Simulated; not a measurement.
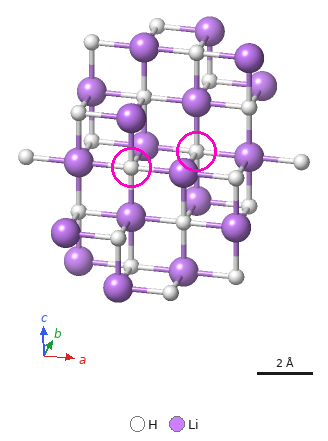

Perfect LiH. The picture is a ball-and-stick view of the atoms within 5.4 Å of one point, in a slice 3.4 Å thick across the line of sight, seen from a free direction.

Computed with DFT, PBEsol, PAW, plane waves. Set-up: plane-wave cutoff 420 eV; k-point mesh 1 × 1 × 1; mesh shifted by (0.25, 0.25, 0.25); no spin polarisation. Fermi-Dirac smearing of 0.01 eV. A uniform background neutralises the charged cell. The axes drawn are those of the host's conventional cell.

A hydrogen atom is replaced by niobium and a hydrogen atom is taken out (a vacancy), the two sites 2.8 Å apart at the ringed places, in charge state +1. The supercell has 64 sites, and the atoms are relaxed at the host's cell.

Question: Predict the relaxed surroundings of the defect.

Answer: In the host the H atom has 6 Li at 1.99 Å; the Nb atom ends with 7 H at 1.85 to 1.98 Å. Around the empty H site the host had 6 Li at 1.99 Å; after relaxation the nearest atoms are 6 Li at 1.86 to 2.11 Å. Of the host's atoms, a lithium atom moves furthest from its site, by 3.00 Å. The Nb atom itself moves 1.80 Å from where it was put.

The relaxed defect, seen from the same direction:

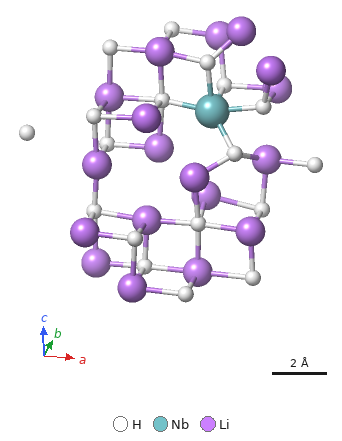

Limits of the set-up: the periodic images lie only 8.0 Å apart, so the values are limited by the cell's size; the cell is charged, on a uniform background, and energies carry no finite-size correction.

The PBEsol relaxation behind this (63 atoms in its input) took 21 s (wall time) on one NVIDIA GB300 GPU, with 8 threads of Arm Neoverse V2. Launch command: `dft run in.yaml --threads 8 --pin off --max-ram 118750MiB --runs-dir r --events-out ev --progress --plain --backend cuda --devices 0,`. The machine was shared, and the program was a development build.
